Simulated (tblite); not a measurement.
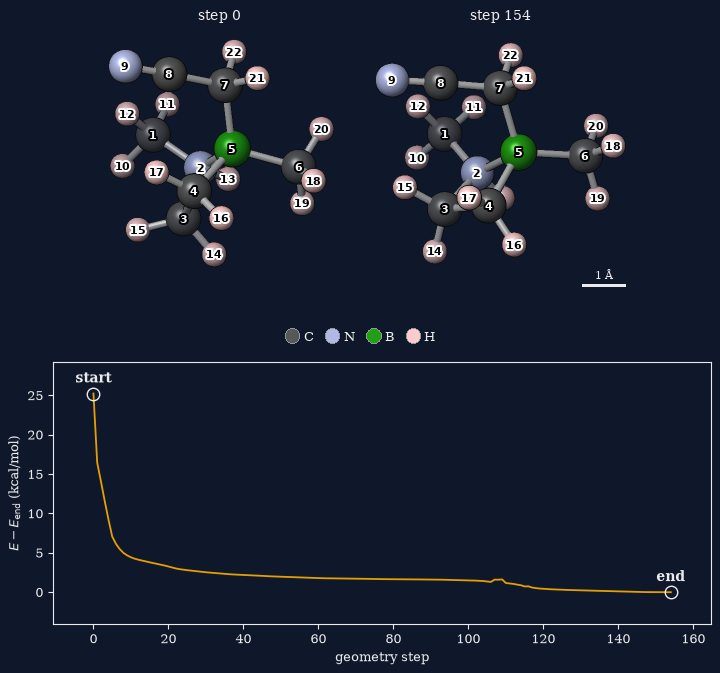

First and last geometry of a relaxation of C$_{6}$H$_{13}$BN$_{2}$, with the history of the run. Style: ball-and-stick. Shown at a tilt.

Computed with tblite 0.8.0, GFN2-xTB geometry optimisation, gas phase. 

Q: Read the history and describe the run.

A: It converged. The largest move after the best rigid fit is that of H14, 1.41 Å. Largest moves by element: H 1.41 Å, N 0.64 Å, C 0.59 Å, B 0.22 Å. Near-neighbour distances that change, for instance: N2–B5 1.509 → 1.673 Å, B5–C7 1.570 → 1.639 Å, C4–B5 1.578 → 1.634 Å, C7–C8 1.473 → 1.427 Å. Bond angles that change, for instance: N2–B5–C7 118.9° → 110.7°, N2–C1–H12 116.8° → 109.2°, H18–C6–H20 113.2° → 106.6°. Among other motions, torsion angles change about N2–C3 by about 45°, N2–B5 by about 35°, C3–C4 by about 35°. Over 154 geometry steps the energy falls by 25.2 kcal/mol. Cost: 0.96 s on 1 thread of Intel(R) Xeon(R) 6975P-C (shared host).
